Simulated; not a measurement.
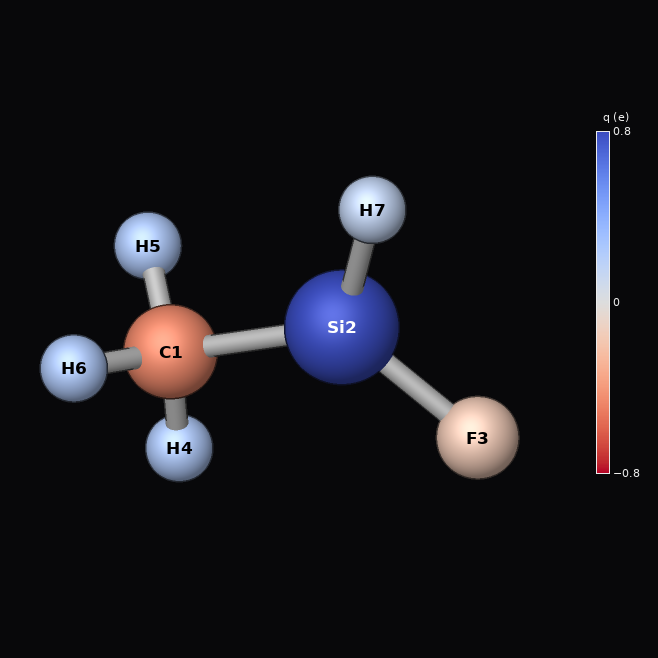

Atoms are coloured by their Mulliken charges. The species has charge +1 and is a spin singlet. Computed geometry: PBE0-D4/def2-TZVP optimisation. No frequency run is at hand to confirm it as a minimum. Level of theory: RKS PBE0-D4/def2-TZVP.

Q: Which atom carries the highest charge (most positive or least negative)?

A: Si2 (0.79 e).

Q: And the lowest?

A: C1 (−0.45 e).

List the Mulliken charges.

```json
{"atom": "C1", "value (e)": "−0.45"}
{"atom": "Si2", "value (e)": "0.79"}
{"atom": "F3", "value (e)": "−0.15"}
{"atom": "H4", "value (e)": "0.23"}
{"atom": "H5", "value (e)": "0.23"}
{"atom": "H6", "value (e)": "0.23"}
{"atom": "H7", "value (e)": "0.14"}
```

Mulliken values depend strongly on the basis set and can even reverse the polarity of a bond.

Cost: the PBE0-D4/def2-TZVP relaxation behind this (7 atoms in its input) took 22 s of wall time on 2 threads of Intel Xeon Platinum 8259CL. The host was shared, so the time is rough. The program was a development build.
